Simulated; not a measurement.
## CH5BOSi (charge +1): single-point calculation

- system: CH5BOSi, charge +1, multiplicity 2
- method: r2SCAN/def2-SVP, UKS

The geometry was optimised with B3LYP/def2-SVP.

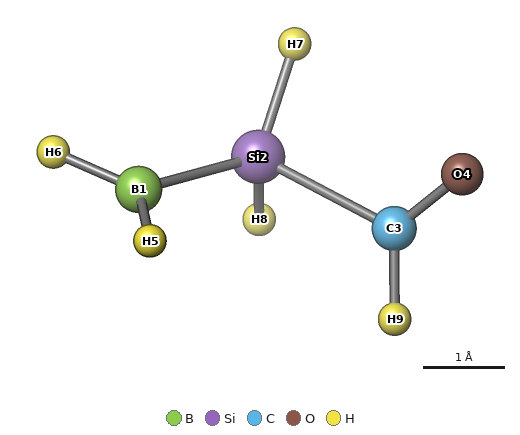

Fig. 1: The input geometry (ball-and-stick view, seen at a tilt; atoms are numbered from 1 in the order of the input). Bond lengths as drawn: B–H 1.20 Å, B–Si 2.03 Å, C–H 1.13 Å, C–O 1.17 Å, C–Si 2.11 Å and H–Si 1.48 to 1.49 Å.

Input file:
```yaml
crystal:
  periodic: [false, false, false]
  atoms:
    - {symbol: B, position_ang: [-0.998168, 0.908032, -1.043538]}
    - {symbol: Si, position_ang: [0.645537, -0.159666, -0.519912]}
    - {symbol: C, position_ang: [0.274328, -0.660498, 1.494481]}
    - {symbol: O, position_ang: [0.900278, -0.152759, 2.347325]}
    - {symbol: H, position_ang: [-1.929136, 1.116699, -0.320321]}
    - {symbol: H, position_ang: [-0.955783, 1.316859, -2.175532]}
    - {symbol: H, position_ang: [1.943540, 0.548144, -0.409756]}
    - {symbol: H, position_ang: [0.752397, -1.545665, -1.049252]}
    - {symbol: H, position_ang: [-0.544393, -1.417345, 1.659605]}
basis:
  gaussian:
    orbitals: def2-SVP
total_charge: 1
magnetization:
  spin_polarized: true
  initial_magnetization: 1
hamiltonian:
  xc: r2scan
```

Run on 1 thread of Arm Neoverse V1, 112 GiB of memory available, shared host.

Command:
```bash
dft run molecule.yaml --threads 1 --pin off --max-ram 3480MiB --events-out events.jsonl --progress --plain --runs-dir runs
```

The program's output:
```
Functional definition: r2SCAN
  name "r2SCAN"
  parameter k0 = 0.174
  parameter k1 = 0.065
  parameter a1 = 4.9479
  exchange = r2scan_x(k0 = k0, k1 = k1, a1 = a1)
  correlation = r2scan_c
941 factors; their error is unknown
mean field evaluation 1: about -11691.4972 eV, gradient 4.3e1 eV
mean field evaluation 2: about -11561.4274 eV, gradient 1.3e2 eV
mean field evaluation 4: about -11698.6049 eV, gradient 1.5e1 eV
mean field evaluation 8: about -11700.1328 eV, gradient 3.7e-1 eV
mean field evaluation 16: about -11700.0811 eV, gradient 4.9e-4 eV
mean field -11700.08111225 eV, -429.9700502752 hartree, gradient 8.3e-5 eV, S^2 0.755665; 1 other end points of the search recorded, 0 dependent functions left out
reference -11700.08112341 eV, -429.9700506854 hartree; 19, 18 occupied and 66, 67 virtual orbitals, 941 factors
Total energy: -11700.08112341 eV, -429.9700506854 hartree
```

Key numbers:

```json
{"quantity": "outcome", "value": "converged"}
{"quantity": "total energy", "value": "−429.970051 hartree"}
{"quantity": "basis functions", "value": "85"}
{"quantity": "⟨S²⟩", "value": "0.756"}
{"quantity": "SCF solution under orbital rotations", "value": "stable"}
{"quantity": "wall time", "value": "9.9 s"}
{"quantity": "peak memory", "value": "0.17 GiB"}
```
